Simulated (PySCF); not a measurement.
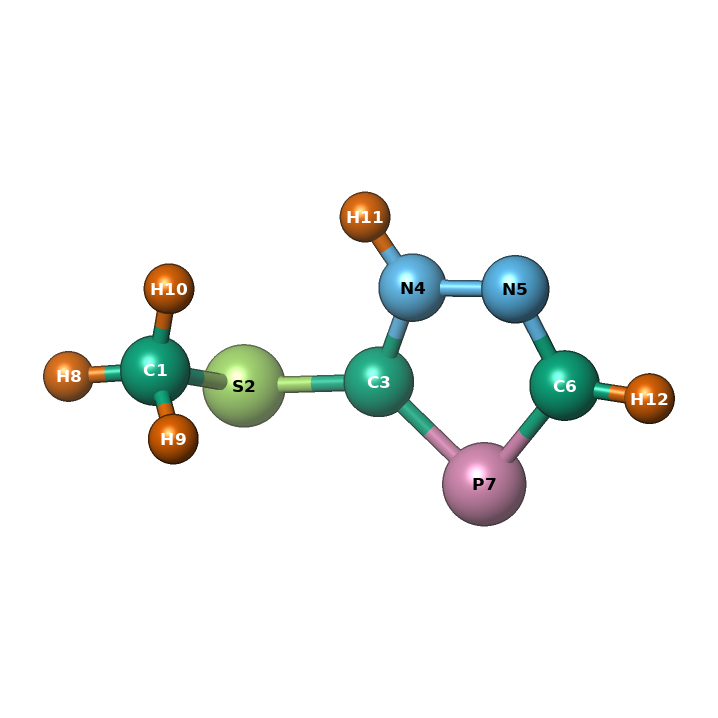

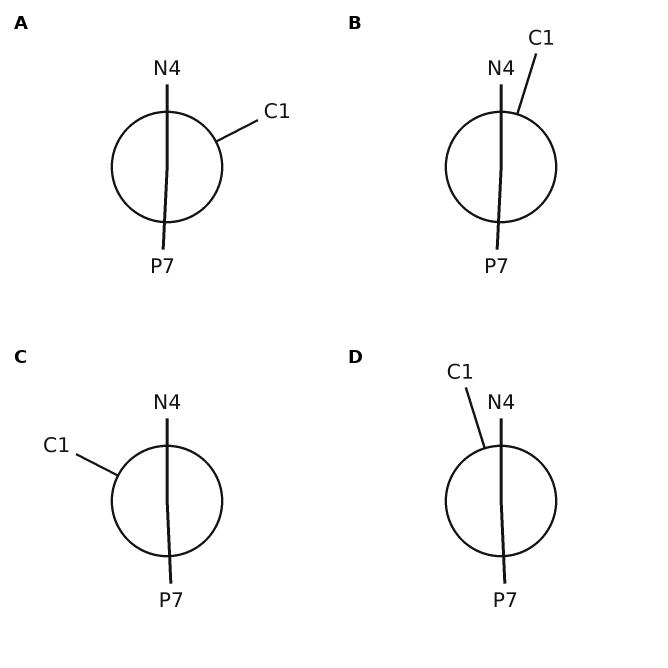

Distant atoms are faded towards the background colour. Bonds that would overlap in a projection are set slightly apart. Geometry: an end point of a reaction path computed with GFN2-xTB.

**Which Newman projection shows the view along C3–S2, with C3 in front?**

C. The torsion angle P7–C3–S2–C1 is 120°, anticlinal.

The PBE0/pcSseg-1 NMR shielding run behind this (12 atoms in its input) took 42 s of wall time on one thread (processor not recorded).
